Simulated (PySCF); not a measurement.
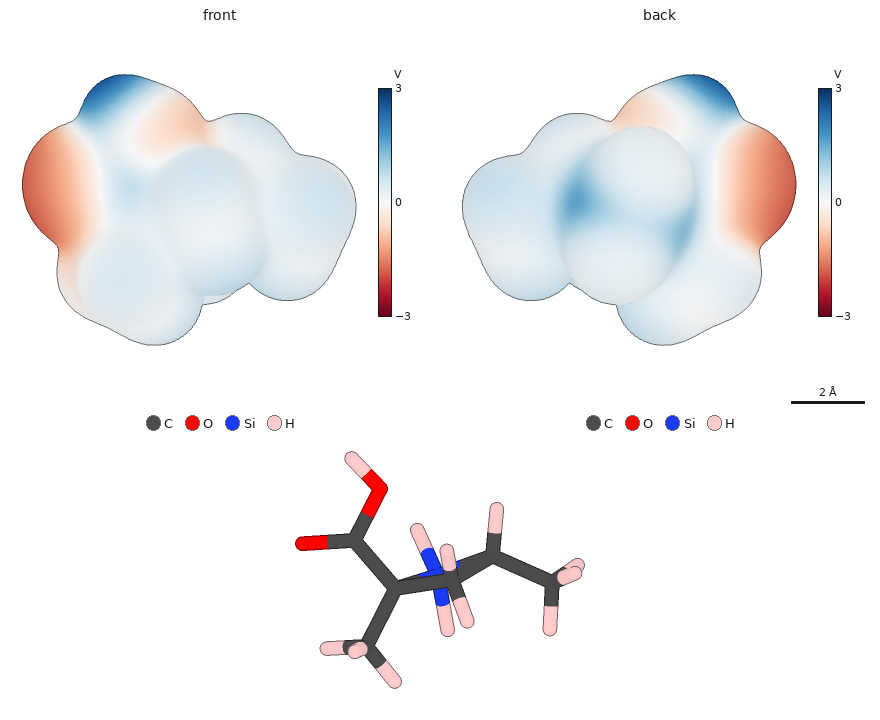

The picture shows: C₆H₁₂O₂Si. The molecular electrostatic potential painted on the density surface at 0.002 e/bohr³, seen from the front and from behind; red is negative and blue positive. The bare structure is drawn below in the same view.

Geometry: GFN2-xTB.

The calculation used PBE0/pcSseg-1, SCF density, gas phase, non-relativistic (PySCF 2.14.0).

```yaml
atoms:
  - { symbol: C, position_ang: [-2.7171, -0.1818, -0.0444] }
  - { symbol: C, position_ang: [-1.3496, 0.4021, 0.2780] }
  - { symbol: C, position_ang: [-0.3385, 0.3666, -0.8902] }
  - { symbol: C, position_ang: [0.9308, -0.1391, -0.1693] }
  - { symbol: C, position_ang: [1.6679, -1.2621, -0.8792] }
  - { symbol: C, position_ang: [1.8581, 0.9358, 0.2404] }
  - { symbol: O, position_ang: [3.0556, 0.8433, 0.3588] }
  - { symbol: O, position_ang: [1.2122, 2.0759, 0.5842] }
  - { symbol: Si, position_ang: [-0.1381, -0.5671, 1.4001] }
  - { symbol: H, position_ang: [-2.6290, -1.2112, -0.3851] }
  - { symbol: H, position_ang: [-3.2023, 0.3974, -0.8292] }
  - { symbol: H, position_ang: [-3.3560, -0.1678, 0.8360] }
  - { symbol: H, position_ang: [-1.4835, 1.4301, 0.6206] }
  - { symbol: H, position_ang: [-0.6434, -0.3599, -1.6426] }
  - { symbol: H, position_ang: [-0.2015, 1.3306, -1.3784] }
  - { symbol: H, position_ang: [1.0248, -2.1320, -0.9928] }
  - { symbol: H, position_ang: [1.9917, -0.9369, -1.8677] }
  - { symbol: H, position_ang: [2.5515, -1.5464, -0.3132] }
  - { symbol: H, position_ang: [1.8592, 2.7290, 0.8900] }
  - { symbol: H, position_ang: [-0.3580, -2.0097, 1.5071] }
  - { symbol: H, position_ang: [0.2563, 0.0201, 2.6765] }
```

Which sites attract a positive test charge, and which a negative one?

Answer. A positive charge is drawn to the negative regions and a negative charge to the positive ones. The most negative region (about −1.8 V) lies over O7, the most positive (about +2.4 V) over H19. O7 is a likely acceptor of a hydrogen bond.

Cost: the PBE0/pcSseg-1 NMR shielding run behind this (21 atoms in its input) needed 55 s of wall time on one thread of Arm Neoverse V1, with a peak memory of 0.99 GiB. The host was shared with other jobs.
